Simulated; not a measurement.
Run report: C₄H₄Si, geometry relaxation

The run: geometry relaxation of C₄H₄Si, SMILES C#C[SiH2]C#C. Method and program: B3LYP/def2-SVP, RKS.

The geometry comes from this level: PBE0-D4/def2-TZVP. Figures and captions count atoms from 1; the log counts them from 0 in places.

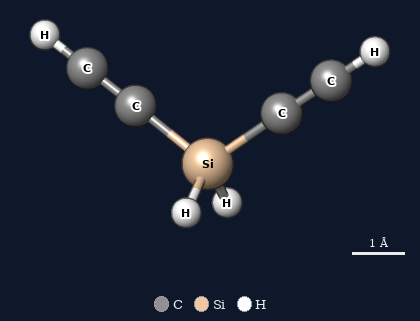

Figure 1. The starting structure (ball-and-stick view, seen at a tilt). Bond lengths as drawn: C–C 1.21 Å, C–H 1.07 Å, C–Si 1.82 Å and H–Si 1.48 Å.

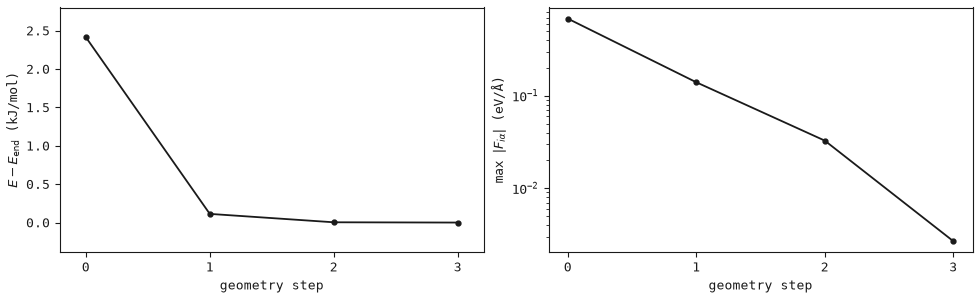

Figure 2. Progress of the relaxation, step by step (the first geometry is step 0 here and step 1 in the log).

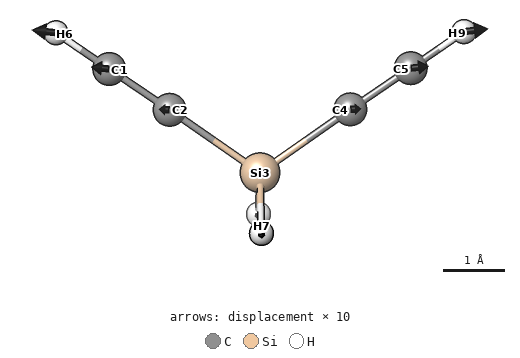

Figure 3. The starting structure with the displacements as black arrows, magnified 10 times (ball-and-stick view, seen on its broad side). The two geometries are laid on each other by the best rigid fit. After 3 geometry steps the energy has fallen by 2.41 kJ/mol. Largest force component: 0.68 eV/Å at the start, 0.0027 eV/Å at the end. The largest moves after the best rigid fit, 0.041 Å, are those of H6 and H9. By element the largest moves are H 0.041 Å, C 0.031 Å. Si stays in place. Among the contacts that change: C2–Si3 1.821 → 1.837 Å, C1–C2 1.205 → 1.217 Å, C1–H6 1.066 → 1.075 Å, Si3–H7 1.481 → 1.488 Å. (Atoms are counted from 1 in the order of the input.)

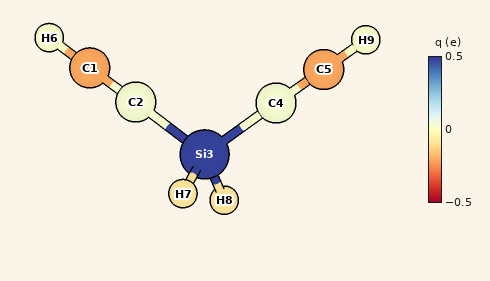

Figure 4. Mulliken charges, as the colour of each atom (ball-and-stick view, seen at a tilt; atoms are numbered from 1 in the order of the input). By element: C −0.21 to +0.03, Si +0.48 and H −0.08 to +0.02 e.

These pictures come from the run below.

## The input
```yaml
crystal:
  periodic: [false, false, false]
  atoms:
    - {symbol: C, position_ang: [1.986100, -0.068000, 1.693000]}
    - {symbol: C, position_ang: [1.245000, -0.318200, 0.775800]}
    - {symbol: Si, position_ang: [0.139500, -0.713800, -0.616400]}
    - {symbol: C, position_ang: [-1.252900, 0.459600, -0.648400]}
    - {symbol: C, position_ang: [-2.180600, 1.228700, -0.681700]}
    - {symbol: H, position_ang: [2.639600, 0.155600, 2.505100]}
    - {symbol: H, position_ang: [0.896100, -0.611400, -1.885800]}
    - {symbol: H, position_ang: [-0.384600, -2.089300, -0.450100]}
    - {symbol: H, position_ang: [-2.999800, 1.910300, -0.708600]}
basis:
  gaussian:
    orbitals: def2-SVP
hamiltonian:
  xc: {name: B3LYP}
relax: {}
```

Launched with:
```bash
dft run job.yaml --threads 1 --pin off --max-ram 3480MiB --events-out events.jsonl --progress --plain --runs-dir runs
```

## What the program printed
```
The last accepted step is kept in runs//last_step.txt (removed where the run ends without a failure and the disk answers)
Functional definition: B3LYP
  name "B3LYP"
  parameter a0 = 0.2
  parameter ax = 0.72
  parameter ac = 0.81
  exchange = (1 - a0 - ax)*slater_x + ax*b88_x + a0*exact_x
  correlation = (1 - ac)*vwn_rpa_c + ac*lyp_c
1049 factors; integrals over basis functions are off by at most 3.3e-4 eV
mean field evaluation 1: about -12075.0807 eV, gradient 5.0e1 eV
mean field evaluation 2: about -12074.4726 eV, gradient 5.2e1 eV
mean field evaluation 4: about -12082.0858 eV, gradient 9.5e-1 eV
mean field evaluation 8: about -12082.1124 eV, gradient 2.1e-2 eV
mean field -12082.11245132 eV, -444.0094430360 hartree, gradient 2.2e-5 eV, S^2 0.000000; 0 other end points of the search recorded, 0 dependent functions left out
the calculation of the forces begins
reference -12082.11271320 eV, -444.0094526601 hartree; 21, 21 occupied and 73, 73 virtual orbitals, 1049 factors
relax step   1: F+E_penalty+E_count = -12082.11245132 eV  Δ(F+E_penalty+E_count) = +0.000e0 eV  max|allowed force component| = 6.814e-1 eV/Å  Δτ_max = 0.0000 Å  (26 SCF iters, accepted)
these checks for a lower state are left out or cut short: starts, cluster_reference, orbital_swaps, neighbouring_geometries, increment
1049 factors; integrals over basis functions are off by at most 3.4e-4 eV
mean field evaluation 16: about -12082.1070 eV, gradient 2.1e0 eV
mean field -12082.13630945 eV, -444.0103198062 hartree, gradient 1.4e-5 eV, S^2 0.000000; 0 other end points of the search recorded, 0 dependent functions left out
the calculation of the forces begins
reference -12082.13657333 eV, -444.0103295036 hartree; 21, 21 occupied and 73, 73 virtual orbitals, 1049 factors
relax step   2: F+E_penalty+E_count = -12082.13630945 eV  Δ(F+E_penalty+E_count) = -2.386e-2 eV  max|allowed force component| = 1.398e-1 eV/Å  Δτ_max = 0.0367 Å  (31 SCF iters, accepted)
these checks for a lower state are left out or cut short: starts, cluster_reference, orbital_swaps, neighbouring_geometries, increment
1049 factors; integrals over basis functions are off by at most 3.4e-4 eV
mean field -12082.13744326 eV, -444.0103614730 hartree, gradient 1.6e-5 eV, S^2 0.000000; 0 other end points of the search recorded, 0 dependent functions left out
the calculation of the forces begins
reference -12082.13770739 eV, -444.0103711795 hartree; 21, 21 occupied and 73, 73 virtual orbitals, 1049 factors
relax step   3: F+E_penalty+E_count = -12082.13744326 eV  Δ(F+E_penalty+E_count) = -1.134e-3 eV  max|allowed force component| = 3.270e-2 eV/Å  Δτ_max = 0.0045 Å  (24 SCF iters, accepted)
these checks for a lower state are left out or cut short: starts, cluster_reference, orbital_swaps, neighbouring_geometries, increment
1049 factors; integrals over basis functions are off by at most 3.4e-4 eV
mean field evaluation 32: about -12082.1375 eV, gradient 2.8e-5 eV
mean field -12082.13748024 eV, -444.0103628317 hartree, gradient 2.8e-5 eV, S^2 0.000000; 0 other end points of the search recorded, 0 dependent functions left out
the calculation of the forces begins
reference -12082.13774436 eV, -444.0103725382 hartree; 21, 21 occupied and 73, 73 virtual orbitals, 1049 factors
relax step   4: F+E_penalty+E_count = -12082.13748024 eV  Δ(F+E_penalty+E_count) = -3.697e-5 eV  max|allowed force component| = 2.680e-3 eV/Å  Δτ_max = 0.0008 Å  (21 SCF iters, accepted)
1049 factors; integrals over basis functions are off by at most 3.4e-4 eV
mean field -12082.13748024 eV, -444.0103628317 hartree, gradient 2.8e-5 eV, S^2 0.000000; 1 other end points of the search recorded, 0 dependent functions left out
the calculation of the forces begins
reference -12082.13774436 eV, -444.0103725382 hartree; 21, 21 occupied and 73, 73 virtual orbitals, 1049 factors
Total energy: -12082.13774436 eV, -444.0103725382 hartree
Atom 0 at     2.011439    -0.073543     1.710007 Å, force    -0.000767     0.002362     0.002383 eV/Å
Atom 1 at     1.260380    -0.322494     0.785170 Å, force    -0.000511    -0.000976    -0.002187 eV/Å
Atom 2 at     0.139435    -0.713958    -0.616353 Å, force     0.000476    -0.002308    -0.002082 eV/Å
Atom 3 at    -1.268581     0.464978    -0.656685 Å, force     0.000996    -0.002196    -0.000420 eV/Å
Atom 4 at    -2.206825     1.239365    -0.694287 Å, force    -0.000217     0.002680     0.002134 eV/Å
Atom 5 at     2.673214     0.148469     2.527801 Å, force     0.000790    -0.001132    -0.000592 eV/Å
Atom 6 at     0.897492    -0.616791    -1.892749 Å, force    -0.000628     0.000772     0.001409 eV/Å
Atom 7 at    -0.383527    -2.097316    -0.454756 Å, force     0.000202     0.001579     0.000613 eV/Å
Atom 8 at    -3.034626     1.924790    -0.725248 Å, force    -0.000342    -0.000780    -0.001257 eV/Å
Dipole moment:    -0.016562     0.090418     0.078436 e Å
```

## Trajectory as extended XYZ (Å, eV, eV/Å), 4 frames, from step=1 to step=4
```
9
Properties=species:S:1:pos:R:3:forces:R:3 step=1 energy=-12082.11245
C     1.9861   -0.0680    1.6930    0.5466   0.1884   0.6814
C     1.2450   -0.3182    0.7758   -0.5093  -0.2115  -0.6706
Si    0.1395   -0.7138   -0.6164    0.0256  -0.1406  -0.1199
C    -1.2529    0.4596   -0.6484    0.6466  -0.5661  -0.0100
C    -2.1806    1.2287   -0.6817   -0.6774   0.5652  -0.0211
H     2.6396    0.1556    2.5051    0.2212   0.0759   0.2748
H     0.8961   -0.6114   -1.8858    0.0580  -0.0185  -0.1148
H    -0.3846   -2.0893   -0.4501   -0.0314  -0.1259  -0.0107
H    -2.9998    1.9103   -0.7086   -0.2799   0.2330  -0.0091
9
Properties=species:S:1:pos:R:3:forces:R:3 step=2 energy=-12082.13631
C     2.0091   -0.0735    1.7080   -0.0796  -0.0220  -0.0927
C     1.2570   -0.3216    0.7832    0.1114   0.0382   0.1380
Si    0.1387   -0.7102   -0.6131    0.0211  -0.1135  -0.0981
C    -1.2651    0.4639   -0.6549   -0.1398   0.1157  -0.0044
C    -2.2042    1.2379   -0.6935    0.0977  -0.0766   0.0076
H     2.6700    0.1477    2.5241    0.0513   0.0146   0.0606
H     0.8953   -0.6186   -1.8894    0.0173   0.0160  -0.0223
H    -0.3816   -2.0938   -0.4566   -0.0159  -0.0231   0.0160
H    -3.0307    1.9217   -0.7247   -0.0635   0.0506  -0.0046
9
Properties=species:S:1:pos:R:3:forces:R:3 step=3 energy=-12082.13744
C     2.0111   -0.0737    1.7095   -0.0104  -0.0002  -0.0087
C     1.2598   -0.3225    0.7846    0.0262   0.0086   0.0314
Si    0.1393   -0.7134   -0.6159    0.0050  -0.0267  -0.0232
C    -1.2679    0.4646   -0.6566   -0.0327   0.0261  -0.0011
C    -2.2064    1.2389   -0.6943    0.0114  -0.0064   0.0032
H     2.6729    0.1483    2.5273   -0.0001  -0.0019  -0.0022
H     0.8976   -0.6161   -1.8924   -0.0021  -0.0008   0.0031
H    -0.3838   -2.0969   -0.4542    0.0016   0.0034  -0.0009
H    -3.0342    1.9244   -0.7252    0.0010  -0.0022  -0.0016
9
Properties=species:S:1:pos:R:3:forces:R:3 step=4 energy=-12082.13748
C     2.0114   -0.0735    1.7100   -0.0008   0.0024   0.0024
C     1.2604   -0.3225    0.7852   -0.0005  -0.0010  -0.0022
Si    0.1394   -0.7140   -0.6164    0.0005  -0.0023  -0.0021
C    -1.2686    0.4650   -0.6567    0.0010  -0.0022  -0.0004
C    -2.2068    1.2394   -0.6943   -0.0002   0.0027   0.0021
H     2.6732    0.1485    2.5278    0.0008  -0.0011  -0.0006
H     0.8975   -0.6168   -1.8927   -0.0006   0.0008   0.0014
H    -0.3835   -2.0973   -0.4548    0.0002   0.0016   0.0006
H    -3.0346    1.9248   -0.7252   -0.0003  -0.0008  -0.0013
```

## Key numbers

```json
{"quantity": "outcome", "value": "converged"}
{"quantity": "total energy", "value": "−444.010373 hartree"}
{"quantity": "basis functions", "value": "94"}
{"quantity": "largest force", "value": "0.003 eV/Å"}
{"quantity": "SCF solution under orbital rotations", "value": "stable"}
{"quantity": "dipole moment", "value": "0.58 D"}
{"quantity": "hardware", "value": "1 thread of AMD EPYC (Zen 5), 64 GiB of memory available, shared host"}
{"quantity": "wall time", "value": "6.3 s"}
{"quantity": "peak memory", "value": "0.2 GiB"}
```
